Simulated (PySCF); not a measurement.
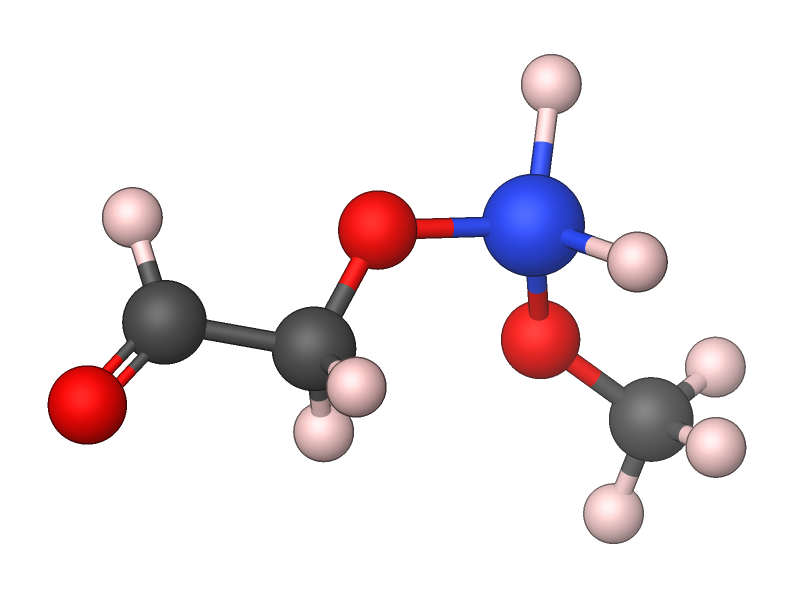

Figure made from data computed with PySCF.

Ball-and-stick drawing of a structure. Colours: carbon dark grey, oxygen red, silicon blue, hydrogen pink.

> What is the molecular formula?

C3H8O3Si, 15 atoms: 3 carbon, 8 hydrogen, 3 oxygen and 1 silicon.

> Count the bonded pairs by element.

6 C–H, 3 C–O, 2 O–Si, 2 Si–H, 1 C–C.

> Which point group does it belong to?

C1.

> Name some functional groups or characteristic bonds that it holds.

Among them: aldehyde, Si–H bond, Si–O bond.

Time and hardware: the PBE0-D3(BJ)/def2-SVP geometry optimisation behind this (15 atoms in its input) took 3.6 min of wall time on one thread (processor not recorded).
